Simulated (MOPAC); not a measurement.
# C2H4AlFO (SMILES C=C[O][AlH][F]) at PM6-D3H4X, part 2 of 2

MOPAC 23.2.5.

**3. The doublet cation: a structure relaxation at PM6-D3H4X**

Contents of run.mop:

```
PM6-D3H4X CHARGE=1 DISP GNORM=0.05 DOUBLET UHF CYCLES=300 AUX(PRECISION=9) THREADS=1
C2H4AlFO

C     -1.543054 +1    -0.410885 +1     1.017593 +1
C     -0.642020 +1    -0.270168 +1     0.041501 +1
O      0.528328 +1     0.383395 +1     0.390870 +1
Al     1.735390 +1     0.486467 +1    -0.863765 +1
F      3.079052 +1     1.255469 +1    -0.348899 +1
H     -1.350991 +1    -0.035385 +1     2.021366 +1
H     -2.498690 +1    -0.897072 +1     0.861718 +1
H     -0.778231 +1    -0.622062 +1    -0.977724 +1
H      1.589137 +1    -0.068702 +1    -2.302617 +1
```

Started as:

```
$ mopac run.mop
```

run.out:

```text
MOPAC v23.2.5
PM6-D3H4X CALCULATION RESULTS

 *  PM6-D3H4   - CORRECT DISPERSION AND HYDROGEN BOND TERMS USING THE D3H4 METHOD
 *  DOUBLET    - SPIN STATE DEFINED AS A DOUBLET
 *  UHF        - UNRESTRICTED HARTREE-FOCK CALCULATION
 *
 *
 *
 *                 CHARGE ON SYSTEM = +1
 *
 *
 *
 *  THREADS=1  - MULTI-THREADING NOT USED
 *  CYCLES=    - DO A MAXIMUM OF 300 STEPS
 *  GNORM      - EXIT WHEN GRADIENT NORM DROPS BELOW 0.050
 *  AUX        - OUTPUT AUXILIARY INFORMATION
 *  DISP       - PRINT DISPERSION AND HYDROGEN BOND ENERGIES
PM6-D3H4X CHARGE=1 DISP GNORM=0.05 DOUBLET UHF CYCLES=300 AUX(PRECISION=9) THREADS=1
 C2H4AlFO

   ATOM   CHEMICAL          X               Y               Z
  NUMBER   SYMBOL      (ANGSTROMS)     (ANGSTROMS)     (ANGSTROMS)

     1       C         -1.54305400  *  -0.41088500  *   1.01759300  *
     2       C         -0.64202000  *  -0.27016800  *   0.04150100  *
     3       O          0.52832800  *   0.38339500  *   0.39087000  *
     4      Al          1.73539000  *   0.48646700  *  -0.86376500  *
     5       F          3.07905200  *   1.25546900  *  -0.34889900  *
     6       H         -1.35099100  *  -0.03538500  *   2.02136600  *
     7       H         -2.49869000  *  -0.89707200  *   0.86171800  *
     8       H         -0.77823100  *  -0.62206200  *  -0.97772400  *
     9       H          1.58913700  *  -0.06870200  *  -2.30261700  *

          CARTESIAN COORDINATES

    NO.       ATOM           X           Y           Z

     1         C         -1.5431     -0.4109      1.0176
     2         C         -0.6420     -0.2702      0.0415
     3         O          0.5283      0.3834      0.3909
     4        Al          1.7354      0.4865     -0.8638
     5         F          3.0791      1.2555     -0.3489
     6         H         -1.3510     -0.0354      2.0214
     7         H         -2.4987     -0.8971      0.8617
     8         H         -0.7782     -0.6221     -0.9777
     9         H          1.5891     -0.0687     -2.3026

           Empirical Formula: C2 H4 O Al F  =     9 atoms

      MOLECULAR POINT GROUP   :   Cs

 DOUBLET STATE CALCULATION

          UHF CALCULATION, NO. OF ALPHA ELECTRONS =   14
                           NO. OF BETA  ELECTRONS =   13

          Geometry optimization using EF

          DIAGONAL MATRIX USED AS START HESSIAN

 CYCLE:     1 TIME:   0.012 TIME LEFT:  2.00D  GRAD.:   223.410 HEAT:  90.48166
 CYCLE:     2 TIME:   0.008 TIME LEFT:  2.00D  GRAD.:   170.088 HEAT:  87.33115
 CYCLE:     3 TIME:   0.012 TIME LEFT:  2.00D  GRAD.:   113.540 HEAT:  80.25041
 CYCLE:     4 TIME:   0.012 TIME LEFT:  2.00D  GRAD.:    65.368 HEAT:  78.40268
 CYCLE:     5 TIME:   0.004 TIME LEFT:  2.00D  GRAD.:    42.759 HEAT:  77.39739
 CYCLE:     6 TIME:   0.004 TIME LEFT:  2.00D  GRAD.:    57.440 HEAT:  77.34080
 CYCLE:     7 TIME:   0.008 TIME LEFT:  2.00D  GRAD.:    27.672 HEAT:  76.63081
 CYCLE:     8 TIME:   0.008 TIME LEFT:  2.00D  GRAD.:    13.441 HEAT:  76.38213
 CYCLE:     9 TIME:   0.004 TIME LEFT:  2.00D  GRAD.:    10.713 HEAT:  76.21959
 CYCLE:    10 TIME:   0.004 TIME LEFT:  2.00D  GRAD.:    12.413 HEAT:  76.07027
 CYCLE:    11 TIME:   0.004 TIME LEFT:  2.00D  GRAD.:     6.649 HEAT:  75.99194
 CYCLE:    12 TIME:   0.004 TIME LEFT:  2.00D  GRAD.:     5.487 HEAT:  75.95071
 CYCLE:    13 TIME:   0.004 TIME LEFT:  2.00D  GRAD.:     3.761 HEAT:  75.90697
 CYCLE:    14 TIME:   0.004 TIME LEFT:  2.00D  GRAD.:     2.899 HEAT:  75.87630
 CYCLE:    15 TIME:   0.004 TIME LEFT:  2.00D  GRAD.:     3.035 HEAT:  75.86498
 CYCLE:    16 TIME:   0.004 TIME LEFT:  2.00D  GRAD.:     2.968 HEAT:  75.83618
 CYCLE:    17 TIME:   0.004 TIME LEFT:  2.00D  GRAD.:     2.202 HEAT:  75.81193
 CYCLE:    18 TIME:   0.008 TIME LEFT:  2.00D  GRAD.:     1.315 HEAT:  75.80393
 CYCLE:    19 TIME:   0.004 TIME LEFT:  2.00D  GRAD.:     1.175 HEAT:  75.80166
 CYCLE:    20 TIME:   0.004 TIME LEFT:  2.00D  GRAD.:     1.082 HEAT:  75.79827
 CYCLE:    21 TIME:   0.004 TIME LEFT:  2.00D  GRAD.:     1.081 HEAT:  75.79506
 CYCLE:    22 TIME:   0.004 TIME LEFT:  2.00D  GRAD.:     1.145 HEAT:  75.79116
 CYCLE:    23 TIME:   0.004 TIME LEFT:  2.00D  GRAD.:     1.210 HEAT:  75.78778
 CYCLE:    24 TIME:   0.004 TIME LEFT:  2.00D  GRAD.:     1.151 HEAT:  75.78408
 CYCLE:    25 TIME:   0.004 TIME LEFT:  2.00D  GRAD.:     0.807 HEAT:  75.78097
 CYCLE:    26 TIME:   0.004 TIME LEFT:  2.00D  GRAD.:     0.553 HEAT:  75.78001
 CYCLE:    27 TIME:   0.004 TIME LEFT:  2.00D  GRAD.:     0.507 HEAT:  75.77930
 CYCLE:    28 TIME:   0.008 TIME LEFT:  2.00D  GRAD.:     0.294 HEAT:  75.77907
 CYCLE:    29 TIME:   0.004 TIME LEFT:  2.00D  GRAD.:     0.208 HEAT:  75.77891
 CYCLE:    30 TIME:   0.004 TIME LEFT:  2.00D  GRAD.:     0.201 HEAT:  75.77883
 CYCLE:    31 TIME:   0.004 TIME LEFT:  2.00D  GRAD.:     0.410 HEAT:  75.77874
 CYCLE:    32 TIME:   0.004 TIME LEFT:  2.00D  GRAD.:     0.299 HEAT:  75.77854
 CYCLE:    33 TIME:   0.004 TIME LEFT:  2.00D  GRAD.:     0.205 HEAT:  75.77844
 CYCLE:    34 TIME:   0.004 TIME LEFT:  2.00D  GRAD.:     0.133 HEAT:  75.77822
 CYCLE:    35 TIME:   0.004 TIME LEFT:  2.00D  GRAD.:     0.212 HEAT:  75.77816
 CYCLE:    36 TIME:   0.004 TIME LEFT:  2.00D  GRAD.:     0.157 HEAT:  75.77808
 CYCLE:    37 TIME:   0.004 TIME LEFT:  2.00D  GRAD.:     0.263 HEAT:  75.77833
 CYCLE:    38 TIME:   0.004 TIME LEFT:  2.00D  GRAD.:     0.114 HEAT:  75.77803
 CYCLE:    39 TIME:   0.004 TIME LEFT:  2.00D  GRAD.:     0.107 HEAT:  75.77800
 CYCLE:    40 TIME:   0.004 TIME LEFT:  2.00D  GRAD.:     0.126 HEAT:  75.77797
 CYCLE:    41 TIME:   0.004 TIME LEFT:  2.00D  GRAD.:     0.115 HEAT:  75.77793
 CYCLE:    42 TIME:   0.004 TIME LEFT:  2.00D  GRAD.:     0.116 HEAT:  75.77799
 CYCLE:    43 TIME:   0.004 TIME LEFT:  2.00D  GRAD.:     0.039 HEAT:  75.77787

     GRADIENT =  0.03890 IS LESS THAN CUTOFF =  0.05000

 -------------------------------------------------------------------------------
 PM6-D3H4X CHARGE=1 DISP GNORM=0.05 DOUBLET UHF CYCLES=300 AUX(PRECISION=9) THREADS=1
 C2H4AlFO

     GEOMETRY OPTIMISED USING EIGENVECTOR FOLLOWING (EF).
     SCF FIELD WAS ACHIEVED

                              PM6-D3H4X CALCULATION

          FINAL HEAT OF FORMATION =         75.77787 KCAL/MOL =     317.05460 KJ/MOL

          TOTAL ENERGY            =     -25509.30047 KCAL/MOL = ELECTRONIC ENERGY + CORE-CORE REPULSION
          ENERGY OF ATOMS         =      25584.41207 KCAL/MOL
                              SUM =         75.11160 KCAL/MOL
          DISPERSION ENERGY       =         -0.59618 KCAL/MOL
          H - H CORRECTION ENERGY =          1.26245 KCAL/MOL
                              SUM =         75.77787 KCAL/MOL = FINAL HEAT OF FORMATION

          TOTAL ENERGY            =      -1106.18796 EV
          ELECTRONIC ENERGY       =      -2828.15543 EV
          CORE-CORE REPULSION     =       1721.96747 EV
          COSMO AREA              =        128.10 SQUARE ANGSTROMS
          COSMO VOLUME            =        114.63 CUBIC ANGSTROMS

          GRADIENT NORM           =          0.03890          =       0.01297 PER ATOM
          IONIZATION POTENTIAL    =         16.160708 EV
          ALPHA SOMO LUMO (EV)    =        -16.161 -5.893
          BETA  SOMO LUMO (EV)    =        -17.226 -7.355
          NO. OF ALPHA ELECTRONS  =         14
          NO. OF BETA  ELECTRONS  =         13
          MOLECULAR WEIGHT        =         90.0329         POINT GROUP:  Cs

          MOLECULAR DIMENSIONS (Angstroms)

            Atom       Atom       Distance
            H     7    F     5     6.00623
            H     9    H     6     4.04613
            H     8    H     9     0.00801

          SCF CALCULATIONS        =         48

          WALL-CLOCK TIME         =      0.227 SECONDS
          COMPUTATION TIME        =      0.225 SECONDS

   ATOM   CHEMICAL          X               Y               Z
  NUMBER   SYMBOL      (ANGSTROMS)     (ANGSTROMS)     (ANGSTROMS)

     1       C         -1.54342088  *  -0.36795448  *   1.09689350  *
     2       C         -0.60385305  *  -0.27564251  *   0.02422970  *
     3       O          0.49896932  *   0.30436717  *   0.30742797  *
     4      Al          1.83284556  *   0.50180634  *  -0.98875972  *
     5       F          2.98559588  *   1.26683147  *  -0.19271224  *
     6       H         -1.30285398  *   0.04506075  *   2.08503129  *
     7       H         -2.51648932  *  -0.84884381  *   0.95869292  *
     8       H         -0.84359149  *  -0.68787262  *  -0.97337776  *
     9       H          1.51215839  *  -0.07469908  *  -2.38066235  *

                             CARTESIAN COORDINATES

   1    C       -1.543420882    -0.367954477     1.096893497
   2    C       -0.603853045    -0.275642507     0.024229699
   3    O        0.498969315     0.304367169     0.307427973
   4   Al        1.832845558     0.501806340    -0.988759719
   5    F        2.985595884     1.266831470    -0.192712236
   6    H       -1.302853983     0.045060749     2.085031289
   7    H       -2.516489319    -0.848843810     0.958692917
   8    H       -0.843591492    -0.687872622    -0.973377760
   9    H        1.512158395    -0.074699075    -2.380662350

           Empirical Formula: C2 H4 O Al F  =     9 atoms

      MOLECULAR POINT GROUP   :   Cs

          ALPHA EIGENVALUES
 -44.18490 -38.15783 -32.25106 -26.90963 -24.23033 -21.53506 -21.42192 -20.23680
 -19.60681 -19.34218 -19.14399 -18.36729 -17.50601 -16.16071  -5.89313  -4.07125
  -3.35217  -2.13741  -1.98938  -1.38496  -0.72842   0.28391   0.43855   1.21916
  85.19086  85.32495  85.73152  86.76402  87.17689

           BETA EIGENVALUES
 -44.18411 -37.38684 -31.77686 -26.63594 -23.97179 -21.20791 -20.20319 -20.16680
 -19.51258 -19.31730 -19.00324 -18.30546 -17.22587  -7.35541  -4.50067  -3.87740
  -3.26876  -1.94655  -1.90010  -1.38288  -0.65688   0.45183   0.59907   1.23012
  85.14777  85.29358  85.73582  86.70159  87.13538

              NET ATOMIC CHARGES AND DIPOLE CONTRIBUTIONS

  ATOM NO.   TYPE          CHARGE      No. of ELECS.   s-Pop       p-Pop       d-Pop
    1          C          -0.186635        4.1866     1.19178     2.99486
    2          C           0.308651        3.6913     1.14882     2.54252
    3          O          -0.331925        6.3319     1.82480     4.50712
    4         Al           0.959424        2.0406     0.91490     1.06875     0.05693
    5          F          -0.310656        7.3107     1.96192     5.34874
    6          H           0.216728        0.7833     0.78327
    7          H           0.210127        0.7899     0.78987
    8          H           0.169647        0.8304     0.83035
    9          H          -0.035361        1.0354     1.03536
 DIPOLE           X         Y         Z       TOTAL
 POINT-CHG.    -5.701    -3.269    -2.303     6.964
 HYBRID         0.366     0.326     0.521     0.716
 SUM           -5.335    -2.943    -1.782     6.348

          ATOMIC ORBITAL ELECTRON POPULATIONS

     Atom    s        px        py        pz      x^2-y^2     xz        z^2       yz        xy
    1  C   1.19178   1.04298   0.88232   1.06955
    2  C   1.14882   0.81227   0.71708   1.01317
    3  O   1.82480   1.36245   1.47494   1.66974
    4 Al   0.91490   0.34556   0.19787   0.52532   0.00959   0.01743   0.01151   0.00879   0.00960
    5  F   1.96192   1.69413   1.82354   1.83107
    6  H   0.78327
    7  H   0.78987
    8  H   0.83035
    9  H   1.03536

                    (SZ)    =    0.500000
                    (S**2)  =    0.767492

          ATOMIC ORBITAL SPIN POPULATIONS

    Atom   Total    s     px     py     pz   x^2-y^2  xz     z^2    yz     xy
         Atomic
    1  C  0.8276  0.018  0.142  0.584  0.083
    2  C -0.0205 -0.008 -0.015  0.012 -0.010
    3  O  0.2611  0.008  0.046  0.179  0.028
    4 Al -0.0100 -0.002 -0.005  0.002 -0.005 -0.000 -0.000  0.000  0.000  0.000
    5  F -0.0006 -0.000 -0.001  0.000 -0.000
    6  H -0.0264 -0.026
    7  H -0.0265 -0.027
    8  H -0.0025 -0.003
    9  H -0.0022 -0.002

 *                    *
 * JOB ENDED NORMALLY *
 *                    *

 TOTAL JOB TIME:             0.23 SECONDS

 == MOPAC DONE ==
```

Wall time 0.26 s (1 thread of Arm Neoverse N1, shared host).

Steps, from the record of the run:

```csv
step,energy from the first frame kept (eV),largest force (eV/Å)
0,0.0000,6.2037
2,-0.4437,3.3950
4,-0.5674,1.4644
6,-0.6006,0.7185
8,-0.6185,0.3003
10,-0.6283,0.1445
12,-0.6320,0.0893
14,-0.6338,0.0663
16,-0.6361,0.0465
18,-0.6366,0.0282
20,-0.6369,0.0221
22,-0.6372,0.0306
24,-0.6375,0.0231
26,-0.6376,0.0120
28,-0.6376,0.0045
30,-0.6376,0.0108
32,-0.6376,0.0057
34,-0.6376,0.0048
36,-0.6376,0.0080
38,-0.6376,0.0028
40,-0.6376,0.0026
42,-0.6376,0.0008
```

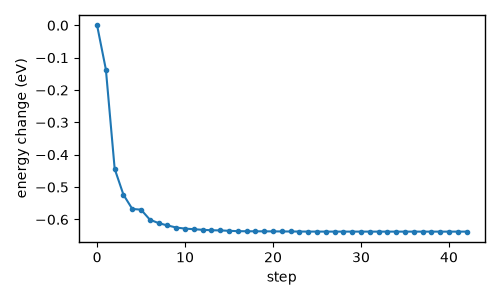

Energy along the run.

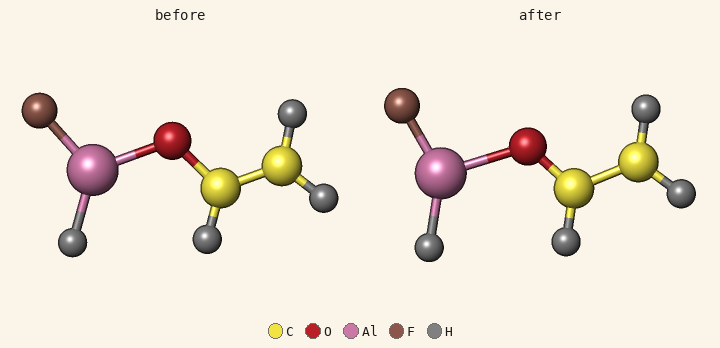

Before and after, at one scale.

After the run. Bond lengths: C1–C2 1.429 Å, C2–O3 1.278 Å, O3–Al4 1.870 Å, Al4–F5 1.596 Å, C1–H6 1.098 Å, C1–H7 1.094 Å, C2–H8 1.106 Å, Al4–H9 1.540 Å. Angles: C1–C2–O3 115.5°, C2–O3–Al4 120.7°, O3–Al4–F5 102.7°, C1–C2–H8 120.7°, O3–C2–H8 123.8°, C2–C1–H6 120.5°, C2–C1–H7 121.2°, O3–Al4–H9 116.0°, F5–Al4–H9 141.3°, H6–C1–H7 118.3°.

**4. Results**

This closing draws on all 2 parts.

At PM6-D3H4X:

```
                                                               quantity            value
                              run 1, PM6-D3H4X: total energy at the end     -40.96227 Eh
                                        run 1, PM6-D3H4X: dipole moment           3.22 D
                                          run 1, PM6-D3H4X: HOMO energy         -9.53 eV
                                          run 1, PM6-D3H4X: LUMO energy          0.96 eV
                                        run 1, PM6-D3H4X: HOMO–LUMO gap         10.50 eV
                                    run 1, PM6-D3H4X: dispersion energy     -2.49 kJ/mol
                                    run 1, PM6-D3H4X: heat of formation  -118.9 kcal/mol
                                doublet cation: total energy at the end     -40.65166 Eh
                             doublet cation: HOMO energy (over α and β)        -16.16 eV
                             doublet cation: LUMO energy (over α and β)         -7.36 eV
                                      doublet cation: dispersion energy     -2.49 kJ/mol
                                      doublet cation: heat of formation    75.8 kcal/mol
                                                   doublet cation: ⟨S²⟩            0.767
adiabatic ionisation energy (to the doublet cation, no zero-point term)         8.443 eV
```

The adiabatic ionisation energy (to the doublet cation, no zero-point term) is 8.44 eV (195 kcal/mol). The optimisation (run 1, PM6-D3H4X) took 41 steps and changed the energy by -0.425 eV. Mulliken charges (run 1, PM6-D3H4X) run from -0.64 on O3 to +1.17 on Al4. The optimisation (doublet cation) took 42 steps and changed the energy by -0.638 eV.
